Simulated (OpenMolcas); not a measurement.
# C2H5ClSi (SMILES ClC1C[SiH2]1): a chain of runs, part 2 of 3

OpenMolcas 26.06. Earlier steps stand in the parts before.

**5. An energy scan at SC-NEVPT2(2,2)/ANO-R1 (sfX2C, RICD fitting, pt2 variant SC-NEVPT2) (run 4)**

step4.input

```
* C2H5ClSi NEVPT2
>>> COPY $CurrDir/step2.RasOrb $Project.RasOrb
>>> ForEach K in (1, 2, 3, 4, 5, 6, 7, 8, 9)

&GATEWAY
  Coord = $CurrDir/point$K.xyz
  Basis = ANO-R1
  Group = NoSym
  RICD

&SEWARD

&RASSCF
  FileOrb = $Project.RasOrb
  Spin = 1
  Nactel = 2 0 0
  Inactive = 23
  Ras2 = 2
  OrbListing = Nothing
  OrbAppear = Compact

&CASPT2
  SC-NEVPT2
  Frozen = 12
>>> EndDo
```

The run is started by

```console
export MOLCAS_MEM=1860
pymolcas step4.input > step4.log
```

Log:

```text
--- Start Module: gateway ---

                                              &GATEWAY

                       available to each process: 1.9 GB of memory, 1 thread

++    Symmetry information:
      ---------------------

                    Character Table for C1

                             E
                    a        1  x, y, xy, Rz, z, xz, Ry, yz, Rx, I
--

++    Basis set information:
      ----------------------

      Basis set label: CL.ANO-R...4S3P1D.

      Electronic valence basis set:
      ------------------
      Associated Effective Charge  17.000000 au
      Associated Actual Charge     17.000000 au
      Nuclear Model: Finite nucleus - Gaussian distribution
        Gaussian exponent, Xi/bohr**(-2):  3.84638E+08

      Shell  nPrim  nBasis  Cartesian Spherical Contaminant
         s      17       4        X
         p      11       3        X
         d       7       1                 X

      Basis set label: C.ANO-R...3S2P1D.

      Electronic valence basis set:
      ------------------
      Associated Effective Charge   6.000000 au
      Associated Actual Charge      6.000000 au
      Nuclear Model: Finite nucleus - Gaussian distribution
        Gaussian exponent, Xi/bohr**(-2):  6.80775E+08

      Shell  nPrim  nBasis  Cartesian Spherical Contaminant
         s      12       3        X
         p       7       2        X
         d       3       1                 X

      Basis set label: SI.ANO-R...4S3P1D.

      Electronic valence basis set:
      ------------------
      Associated Effective Charge  14.000000 au
      Associated Actual Charge     14.000000 au
      Nuclear Model: Finite nucleus - Gaussian distribution
        Gaussian exponent, Xi/bohr**(-2):  4.34677E+08

      Shell  nPrim  nBasis  Cartesian Spherical Contaminant
         s      16       4        X
         p      11       3        X
         d       7       1                 X

      Basis set label: H.ANO-R...2S1P.

      Electronic valence basis set:
      ------------------
      Associated Effective Charge   1.000000 au
      Associated Actual Charge      1.000000 au
      Nuclear Model: Finite nucleus - Gaussian distribution
        Gaussian exponent, Xi/bohr**(-2):  2.12482E+09

      Shell  nPrim  nBasis  Cartesian Spherical Contaminant
         s       7       2        X
         p       4       1        X
--

++    Molecular structure info:
      -------------------------

                    ************************************************
                    **** Cartesian Coordinates / bohr, angstrom ****
                    ************************************************

     Center  Label                x              y              z                     x              y              z
        1      CL1             -1.239445      -0.601538      -4.264656             -0.655886      -0.318320      -2.256759
        2      C2              -0.922727       0.891535      -1.308369             -0.488286       0.471780      -0.692359
        3      C3               1.671867       0.762278      -0.031670              0.884714       0.403380      -0.016759
[... 5 lines of this table left out ...]
        9      H9              -2.021225       0.245816       3.977573             -1.069586       0.130080       2.104841

                    ***************************************
                    *    InterNuclear Distances / bohr    *
                    ***************************************

               1 CL1           2 C2            3 C3            4 SI4           5 H5            6 H6
    1 CL1      0.000000
    2 C2       3.327043        0.000000
    3 C3       5.315440        2.894579        0.000000
    4 SI4      5.986730        3.505261        3.502207        0.000000
[... 4 lines of this table left out ...]
    9 H9       8.322472        5.437355        5.475371        2.792847        5.818985        7.125596

               7 H7            8 H8            9 H9
    7 H7       0.000000
    8 H8       7.163439        0.000000
    9 H9       6.057785        4.728654        0.000000

                    *******************************************
                    *    InterNuclear Distances / angstrom    *
                    *******************************************

               1 CL1           2 C2            3 C3            4 SI4           5 H5            6 H6
    1 CL1      0.000000
    2 C2       1.760595        0.000000
    3 C3       2.812810        1.531745        0.000000
    4 SI4      3.168041        1.854904        1.853288        0.000000
[... 4 lines of this table left out ...]
    9 H9       4.404062        2.877325        2.897442        1.477911        3.079274        3.770703

               7 H7            8 H8            9 H9
    7 H7       0.000000
    8 H8       3.790729        0.000000
    9 H9       3.205642        2.502296        0.000000

                    **************************************
                    *    Valence Bond Angles / degree    *
                    **************************************
                          Atom centers                 Phi
                      3 C3       2 C2       5 H5       115.36
                      2 C2       3 C3       6 H6       115.02
                      2 C2       3 C3       7 H7       116.21
                      6 H6       3 C3       7 H7       112.98
                      8 H8       4 SI4      9 H9       115.87

[... 135 lines left out ...]
                                         RASSCF iterations: Energy and convergence statistics
[... 22 lines left out ...]
      conf/sym  11     Coeff  Weight
[... 24 lines left out ...]
      Final state energy(ies):
[... 92 lines left out ...]
      Spin density orbitals for root   1 are written to the SPDORB.1 file
[... 93 lines left out ...]
      Reference energy:        -829.1192009748
[... 16 lines left out ...]
      Total energy:            -829.6230922258
[... 302 lines left out ...]
      Convergence after 10 iterations
[... 16 lines left out ...]
      Natural orbitals and occupation numbers for root  1
[... 23 lines left out ...]
::    RASSCF root number  1 Total energy:   -829.13017969
[... 101 lines left out ...]
 ###    WARNING: User changed nr of frozen orbitals.                         ###
[... 84 lines left out ...]
      Total energy:            -829.6340222947
[... 15 lines left out ...]
      Reference weight:           0.83357
[... 308 lines left out ...]
      Note: transformation to natural orbitals
[... 12 lines left out ...]
      *                                                    Final results                                                     *
[... 20 lines left out ...]
      Von Neumann Entropy (Root   1) =  0.09279
[... 146 lines left out ...]
      Imaginary shift                            0.00
[... 40 lines left out ...]
      Reference weight:           0.83282
[... 27 lines left out ...]
::    SC-NEVPT2 Root  1     Total energy:   -829.62899277
[... 297 lines left out ...]
      printout of CI-coefficients larger than  0.05 for root  1
[... 12 lines left out ...]
++    Final optimization conditions:
[... 46 lines left out ...]
      Dipole Moment (debye):
[... 135 lines left out ...]
 Compute H0 matrices for state    1
[... 29 lines left out ...]
  FINAL SC-NEVPT2 RESULT:
[... 228 lines left out ...]
      Nuclear repulsion energy =  199.92213482
[... 90 lines left out ...]
      energy=    -829.069730
[... 15 lines left out ...]
      RASSCF energy for state  1                   -829.06972979
[... 101 lines left out ...]
      Natural orbitals for root   1 are written to the RASORB.1 file
[... 92 lines left out ...]
  FINAL PC-NEVPT2 RESULT:
[... 15 lines left out ...]
      Reference energy:        -829.0697297893
[... 287 lines left out ...]
                                         RASSCF iterations: Energy and convergence statistics
[... 22 lines left out ...]
      conf/sym  11     Coeff  Weight
[... 24 lines left out ...]
      Final state energy(ies):
[... 92 lines left out ...]
      Spin density orbitals for root   1 are written to the SPDORB.1 file
[... 93 lines left out ...]
      Reference energy:        -829.0314418177
[... 16 lines left out ...]
      Total energy:            -829.5328759808
[... 294 lines left out ...]
      Convergence after 12 iterations
[... 16 lines left out ...]
      Natural orbitals and occupation numbers for root  1
[... 23 lines left out ...]
::    RASSCF root number  1 Total energy:   -829.00022354
[... 101 lines left out ...]
 ###    WARNING: User changed nr of frozen orbitals.                         ###
[... 84 lines left out ...]
      Total energy:            -829.5002400485
[... 15 lines left out ...]
      Reference weight:           0.82993
[... 300 lines left out ...]
      Note: transformation to natural orbitals
[... 12 lines left out ...]
      *                                                    Final results                                                     *
[... 20 lines left out ...]
      Von Neumann Entropy (Root   1) =  0.83748
[... 146 lines left out ...]
      Imaginary shift                            0.00
[... 40 lines left out ...]
      Reference weight:           0.83004
[... 27 lines left out ...]
::    SC-NEVPT2 Root  1     Total energy:   -829.47810311
[... 290 lines left out ...]
      printout of CI-coefficients larger than  0.05 for root  1
[... 12 lines left out ...]
++    Final optimization conditions:
[... 46 lines left out ...]
      Dipole Moment (debye):
[... 11 lines left out ...]
      LoProp population analysis for root number:  1
      -----------------------------------------------

++    LoProp analysis:
      ----------------

++    Static properties:
      ------------------

      LoProp Charges per center

                   CL1      C2       C3       SI4      H5       H6       H7       H8       H9
      Nuclear     17.0000   6.0000   6.0000  14.0000   1.0000   1.0000   1.0000   1.0000   1.0000
      Electronic -17.0616  -6.2165  -6.7100 -13.4089  -1.0125  -0.7482  -0.7360  -1.0522  -1.0541

      Total       -0.0616  -0.2165  -0.7100   0.5911  -0.0125   0.2518   0.2640  -0.0522  -0.0541
--

      Natural Bond Order analysis for root number:  1

++    Natural Bond Order analysis
      ---------------------------
      Based on LoProp computed density
      -------------------------------------------------------------------------------------
      Atom A       Atom B       Bond Order | Atom A       Atom B       Bond Order
        SI4          H8             0.799  |   SI4          H9             0.800
      -------------------------------------------------------------------------------------
      NBO located      3.198 electrons involved in    2 bonds.
      NBO located      0.982 non-bonded electrons on atom CL1
      NBO located      0.999 non-bonded electrons on atom CL1
      NBO located      1.000 non-bonded electrons on atom CL1
      NBO located      1.000 non-bonded electrons on atom CL1
      NBO located      1.000 non-bonded electrons on atom CL1
      NBO located      1.000 non-bonded electrons on atom CL1
      NBO located      0.998 non-bonded electrons on atom C2
      NBO located      0.997 non-bonded electrons on atom C3
      NBO located      0.982 non-bonded electrons on atom SI4
      NBO located      0.992 non-bonded electrons on atom SI4
      NBO located      1.000 non-bonded electrons on atom SI4
      NBO located      1.000 non-bonded electrons on atom SI4
      NBO located      0.999 non-bonded electrons on atom SI4
      The remaining   10.482 electrons are to be considered as diffuse
--

--

      Average orbitals are written to the RASORB file
      Natural orbitals for root   1 are written to the RASORB.1 file
      Spin density orbitals for root   1 are written to the SPDORB.1 file

--- Stop Module: rasscf /rc=_RC_ALL_IS_WELL_ ---
--- Module rasscf spent 4 seconds ---

--- Start Module: caspt2 ---

                                              &CASPT2

                       available to each process: 1.9 GB of memory, 1 thread

 ###############################################################################
 ###    WARNING: User changed nr of frozen orbitals.                         ###
 ###############################################################################

++    Wave function specifications:
      -----------------------------

      Number of closed shell electrons          22
      Number of electrons in active shells       2
      Max number of holes in RAS1 space          0
      Max number of electrons in RAS3 space      0
      Number of inactive orbitals               11
      Number of active orbitals                  2
      Number of secondary orbitals              64
      Spin quantum number                      0.0
      State symmetry                             1
      Number of CSFs                             3
      Number of CASSCF root(s) available         1
      NEVPT2 state passed to geometry opt.       1
      A file JOBMIX will be created
      This is a CASSCF or RASSCF reference function
--

++    Orbital specifications:
      -----------------------

      Symmetry species                           1
                                                 a
      Frozen orbitals                           12
      Inactive orbitals                         11
      Active orbitals                            2
      Secondary orbitals                        64
      Deleted orbitals                           0
      Number of basis functions                 89
--

++    NEVPT2 specifications:
      ----------------------

      Type of calculation                        SS-NEVPT2
      Internal contraction for energies          partially and strongly contracted
                                                 (PC-NEVPT2 and SC-NEVPT2)
      Denominator threshold for SC-NEVPT2        1.00E-09
      Fock operator                              state-specific
      0th-order Hamiltonian                      DYALL
      IPEA shift                                 0.00
      Real shift                                 0.00
      Imaginary shift                            0.00
      The input orbitals will be transformed to quasi-canonical
--

--------------------------------------------------------------------------------
 Estimated memory requirements:
  POLY3 :                   250070
  RHS:                      548276
  SIGMA :                   524560
  PRPCTL:                        0
 Available workspace:    232485612

++ NEVPT2 computation for group   1

********************************************************************************
 Multi-State initialization phase begins for group   1
--------------------------------------------------------------------------------
********************************************************************************
 Compute H0 matrices for state    1
--------------------------------------------------------------------------------
--------------------------------------------------------------------------------
 H0 matrices have been computed.

********************************************************************************
  NEVPT2 EQUATION SOLUTION
--------------------------------------------------------------------------------

  Total nr of NEVPT2 parameters:
   Before reduction:      368501
   After  reduction:      358872

 Variance of |WF0>:       1.3757033331
-----------------------------------------------------------------------------------------------------------------------------

  FINAL PC-NEVPT2 RESULT:

      Reference energy:        -828.9715910485
      E2 (Non-variational):      -0.4967839749
      E2 (Variational):          -0.4967839749
      Total energy:            -829.4683750234
      Residual norm:              0.0000000000
      Reference weight:           0.83049

      Contributions to the PC-NEVPT2 correlation energy
      Active & Virtual Only:         -0.0001572709
      One Inactive Excited:          -0.0465904224
      Two Inactive Excited:          -0.4500362816

  FINAL SC-NEVPT2 RESULT:

      Reference energy:        -828.9715910485
      E2 (Non-variational):      -0.4967325495
      E2 (Variational):          -0.4967325495
      Total energy:            -829.4683235980
      Residual norm:              0.0000000000
      Reference weight:           0.83060

      Contributions to the SC-NEVPT2 correlation energy
      Active & Virtual only:         -0.0001572921
      One Inactive Excited:          -0.0465416439
      Two Inactive Excited:          -0.4500336135

   (Skip denominator check etc. with SC-NEVPT2 wavefunction)

   (Skipping property calculation,
    use PROP keyword to activate)
--

  Total SC-NEVPT2 energies:
::    SC-NEVPT2 Root  1     Total energy:   -829.46832360

  A NEW JOBIPH FILE NAMED 'JOBMIX' IS PREPARED.
********************************************************************************
--- Stop Module: caspt2 /rc=_RC_ALL_IS_WELL_ ---

>>> END FOREACH

.##################.
.# Happy landing! #.
.##################.

    Timing: Wall=96.06 User=86.18 System=8.72
```

Run time: 97 s. Hardware: 1 thread of AMD EPYC 7R43 (Zen 3), shared host; peak memory 0.085 GiB.

The scan, from its lowest point:

```tsv
H5–C2 (Å)	energy (kJ/mol)
0.976	28.6
1.084	0.0
1.193	13.1
1.356	69.0
1.572	161.7
1.843	265.4
2.169	351.4
2.603	409.2
3.253	434.9
```

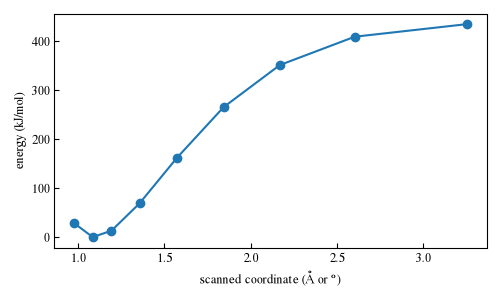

Energy along the scan.

[end of part 2 of 3]
